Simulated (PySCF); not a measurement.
Run report: C₂H₁₀GeNO (charge +1), NMR shielding calculation

C₂H₁₀GeNO, charge +1, SMILES C[NH2+]C[O][GeH3], computed with GIAO PBE0/pcSseg-1 NMR shielding, non-relativistic, gas phase (PySCF 2.14.0).

The geometry comes from this level: GFN2-xTB. Figures and captions count atoms from 1; the log counts them from 0 in places.

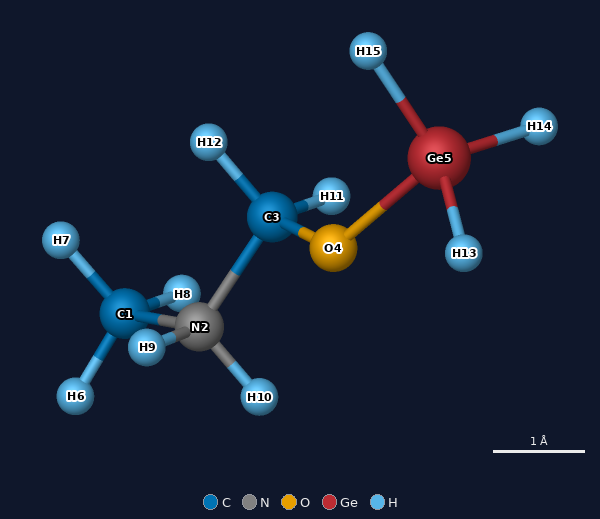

**Figure 1.** The input geometry (ball-and-stick view, seen at a tilt; atoms are numbered from 1 in the order of the input). Sticks mark near contacts. Bond lengths as drawn: C–H 1.09 to 1.10 Å, C–N 1.47 to 1.51 Å, C–O 1.36 Å, Ge–H 1.48 to 1.50 Å, Ge–O 1.84 Å and H–N 1.03 Å.

### Input file
```
{"job": {"kind": "nmr", "xc": "PBE0", "basis": "pcSseg-1"}, "charge": 1, "multiplicity": 1}
C     -2.374413    -0.036350     0.542398
N     -1.205518     0.166815    -0.330806
C      0.130876    -0.104220     0.316632
O      1.062128     0.138297    -0.650288
Ge     2.890356     0.012573    -0.555256
H     -3.293292     0.178239     0.000488
H     -2.403327    -1.067273     0.890143
H     -2.312446     0.623754     1.405482
H     -1.259740    -0.437978    -1.162232
H     -1.173406     1.134129    -0.681898
H      0.218732     0.565150     1.183741
H      0.124199    -1.147344     0.662022
H      3.135287     0.426545    -1.957069
H      3.291063     0.972052     0.521063
H      3.165089    -1.416399    -0.206331
```

The first line tells a small driver script what to run in PySCF; the rest is the geometry in Å.

Run on 1 CPU thread, shared host.

Command:
```bash
OMP_NUM_THREADS=1 python <driver script> task.json out
```

### Log
```
coarse grid: 52800 points
cycle   1  E = -2288.0792675138  dE =  3.758e-02  |g| = 1.110e+00  |ddm| = 3.256e+00
cycle   2  E = -2287.8871300118  dE =  1.921e-01  |g| = 1.488e+00  |ddm| = 1.506e+00
cycle   3  E = -2288.2030761076  dE = -3.159e-01  |g| = 2.555e-01  |ddm| = 1.100e+00
cycle   4  E = -2288.2137843733  dE = -1.071e-02  |g| = 6.770e-02  |ddm| = 1.938e-01
cycle   5  E = -2288.2142396042  dE = -4.552e-04  |g| = 6.577e-03  |ddm| = 3.861e-02
cycle   6  E = -2288.2142453724  dE = -5.768e-06  |g| = 2.779e-03  |ddm| = 4.917e-03
final grid: 111376 points
cycle   7  E = -2288.2142733610  dE =  8.468e-07  |g| = 3.514e-03  |ddm| = 3.317e-03
cycle   8  E = -2288.2142716676  dE =  1.693e-06  |g| = 4.594e-03  |ddm| = 4.113e-03
cycle   9  E = -2288.2142757058  dE = -4.038e-06  |g| = 1.940e-04  |ddm| = 2.368e-03
cycle  10  E = -2288.2142757134  dE = -7.574e-09  |g| = 2.391e-05  |ddm| = 1.252e-04
cycle  11  E = -2288.2142757135  dE = -9.732e-11  |g| = 7.778e-06  |ddm| = 2.038e-05
```

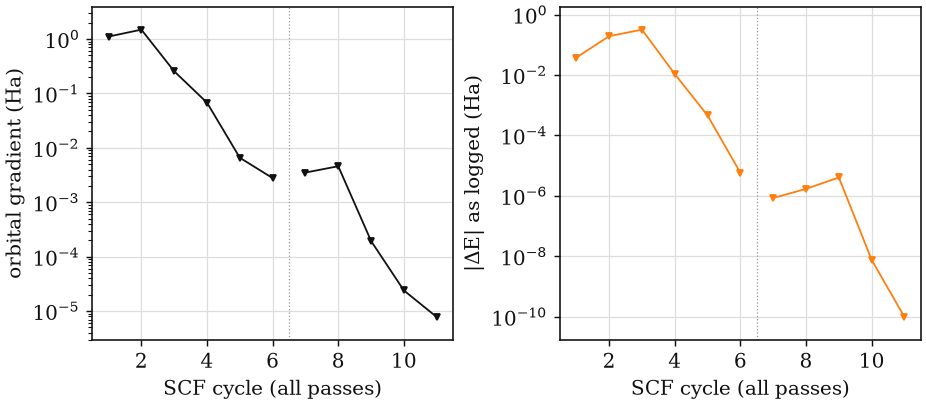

**Figure 2.** Convergence of the self-consistent field: orbital gradient and size of the energy change against the SCF cycle. The dotted line marks the change from a coarse to the final integration grid. The first 6 cycles use a coarse grid, the final grid takes over at cycle 7, and the field converges after 11 cycles in all.

```
converged SCF energy = -2288.2142757135

GIAO shielding tensors (ppm)
atom      isotropic    diamagn.    paramagn.     s11        s22        s33       span
  0 C      156.079     244.064     -87.986    137.768    139.450    191.019     53.251
  1 N      183.244     323.674    -140.430    153.091    183.602    213.039     59.948
  2 C       99.431     245.957    -146.526     63.988     96.930    137.374     73.387
  3 O      302.404     405.949    -103.545    256.681    268.913    381.618    124.936
  4 Ge    1366.953    2756.478   -1389.525   1259.183   1268.473   1573.203    314.020
  5 H       28.214      25.132       3.081     23.639     25.446     35.557     11.918
  6 H       28.560      27.343       1.217     24.103     26.575     35.003     10.901
  7 H       28.561      27.341       1.219     24.104     26.572     35.007     10.903
  8 H       26.815      32.050      -5.235     20.597     25.427     34.419     13.822
  9 H       26.813      32.048      -5.235     20.602     25.418     34.419     13.816
 10 H       26.507      31.834      -5.328     21.514     27.553     30.453      8.939
 11 H       26.506      31.834      -5.328     21.509     27.547     30.463      8.954
 12 H       26.344      28.276      -1.932     19.133     22.691     37.207     18.075
 13 H       26.267      28.126      -1.860     19.493     22.381     36.926     17.433
 14 H       26.267      28.124      -1.857     19.491     22.376     36.934     17.444
```

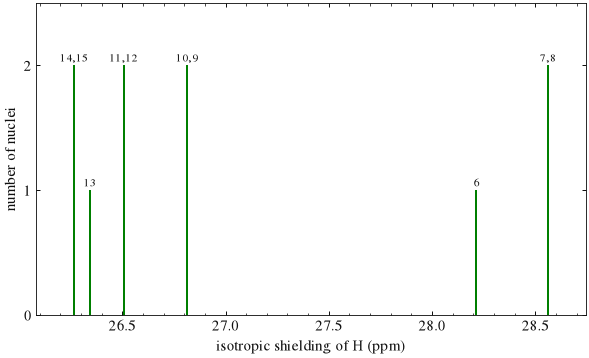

**Figure 3.** Isotropic shieldings of the hydrogen nuclei in this fixed geometry, labelled by atom number; shielding grows to the right, so chemical shift grows to the left. The least shielded is H14 (26.3 ppm), the most shielded H8 (28.6 ppm).

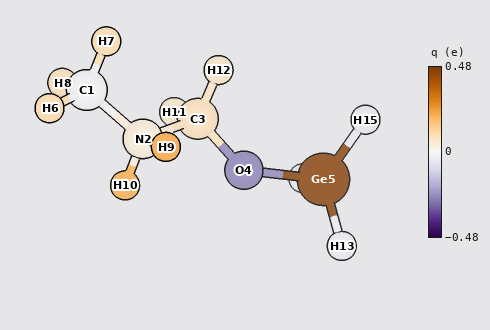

**Figure 4.** Hirshfeld charges, as the colour of each atom (ball-and-stick view, seen at a tilt; atoms are numbered from 1 in the order of the input). By element: C −0.01 to +0.08, N +0.04, O −0.24, Ge +0.46 and H −0.04 to +0.19 e.

### Key numbers

```tsv
quantity	value
outcome	converged
total energy	−2288.214276 hartree
HOMO	−12.36 eV
LUMO	−4.05 eV
isotropic shielding, C	99.4 to 156.1 ppm
isotropic shielding, N	183.2 ppm
isotropic shielding, O	302.4 ppm
isotropic shielding, Ge	1367.0 ppm
isotropic shielding, H	26.3 to 28.6 ppm
wall time	15 s
peak memory	0.73 GiB
```

### Notes

Spin–orbit coupling is left out, which matters for the heavy atoms.

Hardware: one thread of Arm Neoverse V2. The machine was shared with other jobs.
